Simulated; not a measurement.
# Dielectric response of BeS (110) films, part 4 of 5

Wanted: ε of zincblende BeS (110) by finite fields on slabs, and the band edges against the vacuum where run.

Plane-wave DFT, PBEsol, built-in PAW (set soft_1); PAW set soft_1 (the session's first sound run).

So far, gap on the k-mesh (eV): step 2 (relaxation, 10 atoms, units 5) 2.56; step 11 (single point on the relaxed film, 16 atoms, units 8) 2.72; step 12 (single point, 16 atoms, units 8, field 0.1 V/Å) 2.63; step 13 (single point, 16 atoms, units 8, field -0.1 V/Å) 2.63; step 15 (relaxation, 24 atoms, units 12) 2.69.

## 17. The relaxed film, single point, 24 atoms, units 12

The next thickness, treated alike, so that differences show the interior and the faces cancel.

Input file input.yaml:

```yaml
crystal:
  lattice:
    - [3.44361002, 0.0, 0.0]
    - [0.0, 4.87, 0.0]
    - [0.0, 0.0, 36.9398551341]
  atoms:
    - { symbol: Be, position: [0.5, 0.5612265987, 0.2568183024] }
    - { symbol: S, position: [0.0, 0.7538765785, 0.2436640762] }
    - { symbol: Be, position: [0.0, -0.007710929, 0.2906183492] }
    - { symbol: S, position: [0.5, 0.2412652573, 0.2922904853] }
    - { symbol: Be, position: [0.5, 0.4942765627, 0.3388302973] }
    - { symbol: S, position: [0.0, 0.7448388628, 0.3381622119] }
    - { symbol: Be, position: [0.0, -0.0060926778, 0.3844746168] }
    - { symbol: S, position: [0.5, 0.2429929221, 0.3847175751] }
    - { symbol: Be, position: [0.5, 0.4944619284, 0.4308258561] }
    - { symbol: S, position: [0.0, 0.7432963492, 0.4307241793] }
    - { symbol: Be, position: [0.0, -0.0056686606, 0.4768925312] }
    - { symbol: S, position: [0.5, 0.2432371536, 0.4769495026] }
    - { symbol: Be, position: [0.5, 0.4943313437, 0.5231074702] }
    - { symbol: S, position: [0.0, 0.7432371561, 0.5230504956] }
    - { symbol: Be, position: [0.0, -0.0055380598, 0.5691741449] }
    - { symbol: S, position: [0.5, 0.2432963575, 0.5692758195] }
    - { symbol: Be, position: [0.5, 0.4939073359, 0.6155253837] }
    - { symbol: S, position: [0.0, 0.7429929332, 0.6152824252] }
    - { symbol: Be, position: [0.0, -0.0057234261, 0.6611697029] }
    - { symbol: S, position: [0.5, 0.2448388719, 0.6618377886] }
    - { symbol: Be, position: [0.5, 0.4922890794, 0.709381651] }
    - { symbol: S, position: [0.0, 0.7412652662, 0.7077095146] }
    - { symbol: Be, position: [0.0, 0.0612266076, 0.7431816974] }
    - { symbol: S, position: [0.5, 0.2538765884, 0.7563359231] }
kpoints:
  mp_grid: { grid: [8, 6, 1] }
hamiltonian:
  xc: pbesol
  pseudopotentials: { kind: paw, paw: { folder: soft_1 }, xc_functional: pbe }
scf:
  occupations: { method: fixed }
  convergence: { dr2_threshold: 1.0e-09 }
efield:
  axis: 3
  dipole_correction: true
  ramp_position: 0.97
  ramp_width: 0.06
output:
  eigenvalues: true
  dos: { projected: true, e_range: [-7, 7] }
  write_potential: true
  write_density: true
  volumetric_format: npy
checkpoint:
  write: end12.run
  compress: false
  write_wavefunctions: false
```

On the command line:

```sh
dft run input.yaml --threads 4 --pin off --max-ram 8192MiB --backend cpu --events-out ev --progress --plain --runs-dir out
```

Numbers of over 12 decimals in the logs are rounded to 6 here.

Log:

```text
[...]
Crystal: 24 atoms, lattice volume = 619.495 Å³
Basis set: ecut = 420 eV, 12037 PW (Γ)
Bands: 72, of which v1, the nominal top of the filled ones, is band 48 counted from 1 (47 counted from 0)
Symmetry: 2 space group operations
k-points: 20 of 48 (time reversal used)
[...]
k-point 1: bands = [... 44 lower, -0.3124, -0.2931, -0.2093, -0.1230, 3.3246, 3.6643, 4.1228, 4.6030, ... 20 higher]
  k-point 2: bands = [... 44 lower, -0.7380, -0.6815, -0.3937, -0.3843, 3.8445, 4.1342, 4.5309, 4.8279, ... 20 higher]
  k-point 19: bands = [... 44 lower, -1.0343, -1.0343, -0.5536, -0.5536, 4.2203, 4.2203, 5.6091, 5.6091, ... 20 higher]
[key lines of the parts left out:]
SCF converged after 11 iterations
Free energy (F): -11727.717951 eV
Fermi energy:    -0.010746 eV
Dipole field:    D = -0.000000 V/Å  (p = -0.000000 e·Å, saw-weighted, corrected)
Work function:   Φ+ = 6.4865 eV   Φ− = 6.4865 eV
```

Run time: 35 s. Hardware: 4 threads of Arm Neoverse V2, shared host; peak memory 1.7 GiB.

Running mean over 1.722 Å of the planar mean; the ramp of the sawtooth is left out. Table of electron's electrostatic potential energy less the highest filled level by z:

```
z (Å)  electron's electrostatic potential energy less the highest filled level (eV)
    4                                                                          6.49
    6                                                                          6.48
    8                                                                          3.74
   10                                                                         -3.44
   12                                                                         -2.78
   14                                                                         -2.82
   16                                                                         -2.82
   18                                                                         -2.85
   20                                                                         -2.87
   22                                                                         -2.88
   24                                                                         -2.83
   26                                                                         -3.08
   28                                                                         -1.33
   30                                                                          6.35
   32                                                                          6.49
```

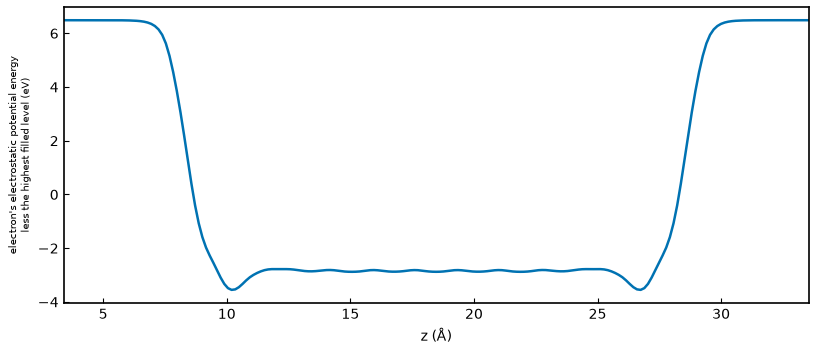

Electron's electrostatic potential energy less the highest filled level against z.

The gap is 2.69 eV, with the valence edge 6.49 eV and the conduction edge 3.80 eV under the upper vacuum level.

## 18. Single point, 24 atoms, units 12, field 0.1 V/Å

Changes to input.yaml since step 17:

```diff
@@ -37,3 +37,3 @@
   occupations: { method: fixed }
-  convergence: { dr2_threshold: 1.0e-09 }
+  convergence: { dr2_threshold: 1.0e-10 }
 efield:
@@ -41,7 +41,6 @@
   dipole_correction: true
-  ramp_position: 0.97
-  ramp_width: 0.06
+  ramp_position: 0.9661
+  ramp_width: 0.0677
+  amplitude: 0.1
 output:
-  eigenvalues: true
-  dos: { projected: true, e_range: [-7, 7] }
   write_potential: true
@@ -49,5 +48 @@
   volumetric_format: npy
-checkpoint:
-  write: end12.run
-  compress: false
-  write_wavefunctions: false
```

Log:

```text
[...]
Crystal: 24 atoms, lattice volume = 619.495 Å³
Basis set: ecut = 420 eV, 12037 PW (Γ)
Bands: 72, of which v1, the nominal top of the filled ones, is band 48 counted from 1 (47 counted from 0)
Symmetry: 2 space group operations
k-points: 20 of 48 (time reversal used)
[...]
k-point 0: bands = [... 44 lower, -0.1236, -0.0756, 0.0156, 0.0527, 3.0993, 3.4850, 3.9560, 4.4576, ... 20 higher]
  k-point 1: bands = [... 44 lower, -0.3146, -0.2353, -0.2055, -0.0599, 3.3012, 3.6727, 4.1257, 4.5968, ... 20 higher]
  k-point 2: bands = [... 44 lower, -0.7190, -0.6585, -0.5270, -0.2443, 3.8146, 4.1442, 4.5292, 4.7803, ... 20 higher]
  k-point 19: bands = [... 44 lower, -1.0860, -0.9367, -0.7039, -0.3990, 4.0505, 4.3892, 5.5803, 5.5905, ... 20 higher]
[key lines of the parts left out:]
SCF converged after 12 iterations
Free energy (F): -11727.725955 eV
Fermi energy:    0.052717 eV
Dipole field:    D = 0.046761 V/Å  (p = 0.160088 e·Å, saw-weighted, corrected)
```

Wall time 37 s (4 threads); peak memory 1.7 GiB; 2.4 min of CPU time.

The dipole is 0.160 e·Å, and the gap on the mesh 2.492 eV.

## 19. Single point, 24 atoms, units 12, field -0.1 V/Å

Changes to input.yaml since step 18:

```diff
@@ -43,3 +43,3 @@
   ramp_width: 0.0677
-  amplitude: 0.1
+  amplitude: -0.1
 output:
```

Log:

```text
[...]
Crystal: 24 atoms, lattice volume = 619.495 Å³
Basis set: ecut = 420 eV, 12037 PW (Γ)
Bands: 72, of which v1, the nominal top of the filled ones, is band 48 counted from 1 (47 counted from 0)
Symmetry: 2 space group operations
k-points: 20 of 48 (time reversal used)
[...]
k-point 0: bands = [... 44 lower, -0.1238, -0.0758, 0.0154, 0.0525, 3.0991, 3.4848, 3.9558, 4.4574, ... 20 higher]
  k-point 1: bands = [... 44 lower, -0.3148, -0.2355, -0.2057, -0.0601, 3.3010, 3.6725, 4.1255, 4.5966, ... 20 higher]
  k-point 2: bands = [... 44 lower, -0.7192, -0.6587, -0.5272, -0.2445, 3.8144, 4.1440, 4.5290, 4.7801, ... 20 higher]
  k-point 19: bands = [... 44 lower, -1.0862, -0.9369, -0.7041, -0.3992, 4.0503, 4.3890, 5.5801, 5.5903, ... 20 higher]
[key lines of the parts left out:]
SCF converged after 12 iterations
Free energy (F): -11727.725955 eV
Fermi energy:    0.052521 eV
Dipole field:    D = -0.046761 V/Å  (p = -0.160089 e·Å, saw-weighted, corrected)
```

The job ended after 37 s (4 threads; peak memory 1.7 GiB; 2.4 min of CPU time).

The dipole is -0.160 e·Å, and the gap on the mesh 2.492 eV.

## 20. Response with the atoms held, 24 atoms, units 12

This step: plane-wave DFT, PBEsol, built-in PAW (set soft_1); response to a field along the normal, atoms held; PAW set soft_1.

Local field over the applied field, running mean. From the potentials at -0.1 and 0.1 V/Å; running mean over 1.722 Å, taken twice. Local field over applied field against z:

```
z (Å)  local field over applied field
    6                           0.979
    8                           0.576
   10                           0.170
   12                           0.183
   14                           0.185
   16                           0.186
   18                           0.187
   20                           0.187
   22                           0.186
   24                           0.182
   26                           0.181
   28                           0.287
   30                           0.877
   32                           0.998
```

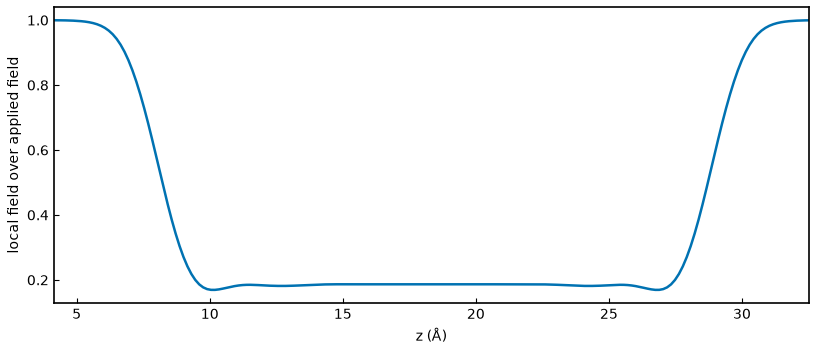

Local field over applied field, plotted against z.

The induced dipole is that of a conductor 17.27 Å thick.

## 21. Field on, atoms free, 24 atoms, units 12, field 0.05 V/Å

This step: plane-wave DFT, PBEsol, built-in PAW (set soft_1); PAW set soft_1.

The same pair of relaxations in the field for this thickness.

Changes to input.yaml since step 19:

```diff
@@ -41,5 +41,8 @@
   dipole_correction: true
-  ramp_position: 0.9661
-  ramp_width: 0.0677
-  amplitude: -0.1
+  ramp_position: 0.97
+  ramp_width: 0.06
+  amplitude: 0.05
+relax:
+  f_tol: 0.0006
+  max_steps: 70
 output:
```

Log:

```text
[...]
Crystal: 24 atoms, lattice volume = 619.495 Å³
Basis set: ecut = 420 eV, 12037 PW (Γ), exchange–correlation on 48×72×500 points (8 copies of the dense FFT grid, shifted against one another)
Bands: 72, of which v1, the nominal top of the filled ones, is band 48 counted from 1 (47 counted from 0)
Symmetry: 2 space group operations
k-points: 20 of 48 (time reversal used)
[...]
- { symbol: Be, position: [0.500000, 0.494035, 0.615538] }
    - { symbol: S, position: [0, 0.743119, 0.615267] }
    - { symbol: Be, position: [0, -0.00555567, 0.661187] }
    - { symbol: S, position: [0.500000, 0.245003, 0.661815] }
    - { symbol: Be, position: [0.500000, 0.492468, 0.709396] }
    - { symbol: S, position: [0, 0.741491, 0.707699] }
    - { symbol: Be, position: [0, 0.061367, 0.743221] }
    - { symbol: S, position: [0.500000, 0.254147, 0.756314] }
[key lines of the parts left out:]
SCF converged after 6 iterations
Free energy (F): -11727.719719 eV
Fermi energy:    0.001395 eV
Dipole field:    D = 0.024803 V/Å  (p = 0.084914 e·Å, saw-weighted, corrected)
```

Elapsed: 76 s, on 4 threads; peak memory 1.4 GiB.

No atom moved by 0.005 Å in the relaxation.

The relaxation took 4 steps and lowered the energy by 1.2e-4 eV; the largest force on the free atoms ends at 4.9e-4 eV/Å.

The dipole is 0.0849 e·Å, and the gap on the mesh 2.628 eV.

## 22. Field on, atoms free, 24 atoms, units 12, field -0.05 V/Å

The opposite sign, again from the field-free geometry; the difference of the two cancels what relaxes without a field.

Changes to input.yaml since step 21:

```diff
@@ -43,3 +43,3 @@
   ramp_width: 0.06
-  amplitude: 0.05
+  amplitude: -0.05
 relax:
```

Log:

```text
[...]
Crystal: 24 atoms, lattice volume = 619.495 Å³
Basis set: ecut = 420 eV, 12037 PW (Γ), exchange–correlation on 48×72×500 points (8 copies of the dense FFT grid, shifted against one another)
Bands: 72, of which v1, the nominal top of the filled ones, is band 48 counted from 1 (47 counted from 0)
Symmetry: 2 space group operations
k-points: 20 of 48 (time reversal used)
[...]
- { symbol: Be, position: [0.500000, 0.493836, 0.615512] }
    - { symbol: S, position: [0, 0.742915, 0.615299] }
    - { symbol: Be, position: [0, -0.00584749, 0.661153] }
    - { symbol: S, position: [0.500000, 0.244723, 0.661859] }
    - { symbol: Be, position: [0.500000, 0.492140, 0.709368] }
    - { symbol: S, position: [0, 0.741082, 0.707723] }
    - { symbol: Be, position: [0, 0.061125, 0.743146] }
    - { symbol: S, position: [0.500000, 0.253650, 0.756362] }
[key lines of the parts left out:]
SCF converged after 9 iterations
Free energy (F): -11727.719719 eV
Fermi energy:    0.001415 eV
Dipole field:    D = -0.024794 V/Å  (p = -0.084882 e·Å, saw-weighted, corrected)
```

The job ended after 81 s (4 threads; peak memory 1.4 GiB; 5.3 min of CPU time).

Hardly anything moved in the relaxation; the energy changed by under 0.2 meV an atom.

The relaxation took 4 steps and lowered the energy by 1.2e-4 eV; the largest force on the free atoms ends at 2.4e-4 eV/Å.

The dipole is -0.0849 e·Å, and the gap on the mesh 2.628 eV.

## 23. Response with the atoms relaxed, 24 atoms, units 12

This step: plane-wave DFT, PBEsol, built-in PAW (set soft_1); response to a field along the normal, atoms relaxed; PAW set soft_1.

Numbers from this step:

| Item | Value |
| --- | --- |
| equivalent conductor thickness p/(ε₀AE) | 18.32 Å |
| inner field over outer field | 0.1379 |
| local ε in the middle | 7.251 |

Local field over the applied field, running mean. From the potentials at -0.05 and 0.05 V/Å; running mean over 1.722 Å, taken twice. Local field over applied field against z:

```
z (Å)  local field over applied field
  5.0                           0.998
  7.5                           0.730
 10.0                          0.0533
 12.5                           0.154
 15.0                           0.138
 17.5                           0.137
 20.0                           0.137
 22.5                           0.131
 25.0                           0.163
 27.5                           0.110
 30.0                           0.852
 32.5                           0.999
```

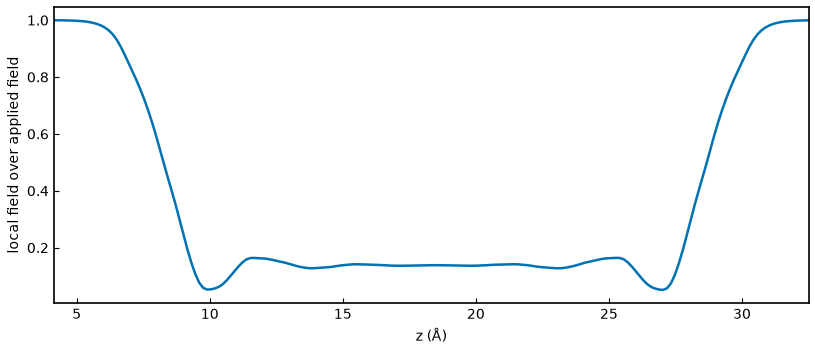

Local field over applied field against z.

The induced dipole is that of a conductor 18.32 Å thick.

## 24. Electronic ε from the series

This step: plane-wave DFT, PBEsol, built-in PAW (set soft_1); permittivity from the thickness series, atoms held; PAW set soft_1.

Each added layer adds t(1 − 1/ε) to the dipole term, so the slope against thickness gives ε without a choice of where the film ends.

Numbers from this step:

- slope: 0.8132
- intercept of the fit: 1.873 Å
- ε of the interior: 5.355

Table of equivalent conductor thickness by distance between the outer atoms:

```
distance between the outer atoms (Å)  equivalent conductor thickness (Å)
                                7.00                                7.56
                               12.12                                11.7
                               18.94                                17.3
```

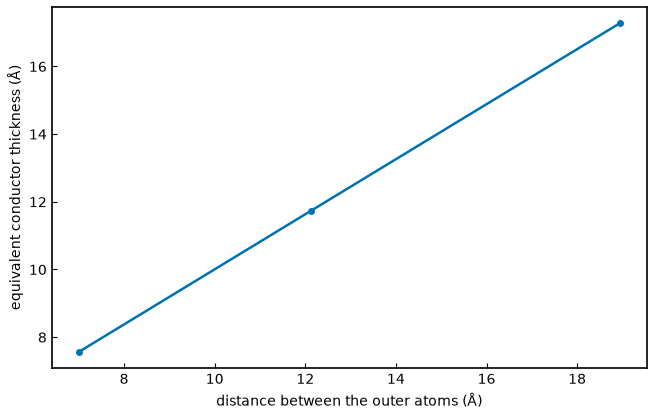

Equivalent conductor thickness against distance between the outer atoms.

By hand, from the thinnest and the thickest film: slope = (17.273 − 7.564) / (18.938 − 7.000) = 0.813, so ε = 1/(1 − 0.813) = 5.36.

## 25. Static ε from the series

This step: plane-wave DFT, PBEsol, built-in PAW (set soft_1); permittivity from the thickness series, atoms relaxed; PAW set soft_1.

The same fit for the relaxed films. The nearer its slope lies to 1, the more ε hangs on small errors.

Numbers from this step:

| Item | Value |
| --- | --- |
| slope | 0.8613 |
| intercept of the fit | 2.010 Å |
| ε of the interior | 7.208 |

Table of equivalent conductor thickness by distance between the outer atoms:

```
distance between the outer atoms (Å)  equivalent conductor thickness (Å)
                                7.00                                8.04
                               18.94                                18.3
```

By hand, from the thinnest and the thickest film: slope = (18.321 − 8.039) / (18.938 − 6.999) = 0.861, so ε = 1/(1 − 0.861) = 7.21. One nm of such a film has the capacitance of 3.9/7.21 = 0.54 nm of SiO₂ (its equivalent oxide thickness).

(Continued in part 5 of 5.)

[Logs are printed without paths, hosts, clocks, repeated set-up lines and the standing remarks that a program may print on its own settings, such as how far it seeks lower states.]

[Hosts, paths, dates, database ids (printed as entryN), source tags and the programs' standing remarks are cut or masked in the printed files.]

[Maps of the electrostatic potential energy from the program leave out the sawtooth potential of an applied field or a dipole correction, so their vacuum need not be flat; planar profiles and work functions include it.]
